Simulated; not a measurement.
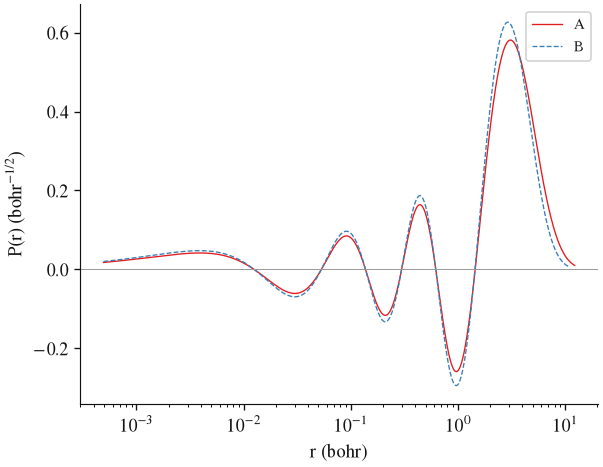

Two charge states of nobelium were computed: No in [Rn] 5f14 7s2; No⁺ in [Rn] 5f14 7s1. Computed with the in-house radial solver: Dirac Kohn-Sham, PBEsol, spin-unpolarised, spherical densities, point nucleus.

The plot shows P(r) = r R(r) of the 7s orbital in both runs (large components where relativistic).

**Assign A and B.**

A is No in [Rn] 5f14 7s2 (⟨r⟩ = 3.74 bohr, eigenvalue −4.18 eV); B is No⁺ in [Rn] 5f14 7s1 (⟨r⟩ = 3.39 bohr, eigenvalue −9.80 eV). Fewer electrons screen less, so the orbital shrinks.

Time and hardware: of two timed runs behind this, the shorter took 0.31 s of wall time and the longer 0.32 s, on one thread (processor not recorded).
